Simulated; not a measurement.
This input was run:

```
crystal:
  lattice:
    - [3.1532941665, 0.0, 0.0]
    - [-1.5766470833, 2.7308328538, 0.0]
    - [0.0, 0.0, 4.9360797712]
  atoms:
    - { symbol: Al, position: [0.3333333333, 0.6666666667, -0.00533565] }
    - { symbol: Al, position: [0.6666666667, 0.3333333333, 0.49466435] }
    - { symbol: "N", position: [0.3333333333, 0.6666666667, 0.38033565] }
    - { symbol: "N", position: [0.6666666667, 0.3333333333, 0.88033565] }
kpoints:
  mp_grid: { grid: [12, 12, 6] }
  band_path:
    path:
      - [0.0, 0.0, 0.0]
      - [0.5, 0.0, 0.0]
      - [0.3333333333, 0.3333333333, 0.0]
      - [0.0, 0.0, 0.5]
      - [0.5, 0.0, 0.5]
      - [0.3333333333, 0.3333333333, 0.5]
    npoints: 1
hamiltonian:
  xc: pbe
scf:
  occupations: { method: fermi_dirac, width: 0.02 }
  n_extra_bands: 5
output:
  forces: true
  stress: true
  eigenvalues: true
  write_density: true
  write_potential: true
  elf: true
  volumetric_format: npy
```

Run as:
```bash
dft run input.yaml --threads 4 --pin off --max-ram 4608MiB --backend cpu --events-out ev --progress --plain --runs-dir out
```

What does the calculation give for the electronic structure?

There is a gap; over the k points computed it is 3.93 eV (direct among those points). Within the window shown, the tallest peak of the filled states lies 0.9 eV under the valence-band top, at about 4.2 states per eV and cell.

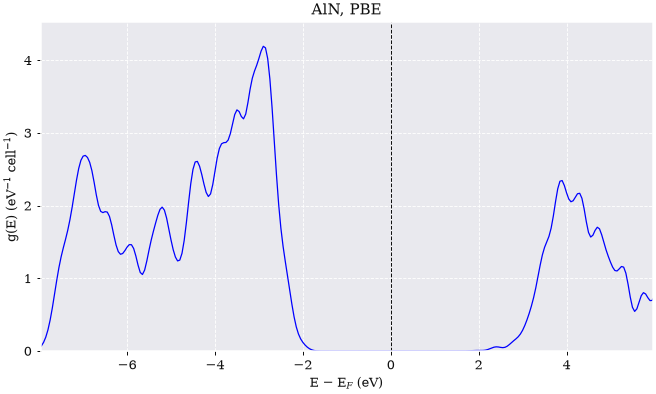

Density of states. Energies are counted from the Fermi level. The curve is built from the levels of the k mesh with Gaussians 0.3 eV wide, which also blur the band edges.

Run time: the PBE single point behind this (4 atoms in its input) took 4.6 s of wall time on 4 threads of Intel Xeon at 2.5 GHz (Skylake/Cascade Lake). The host was shared, and the program was a development build.
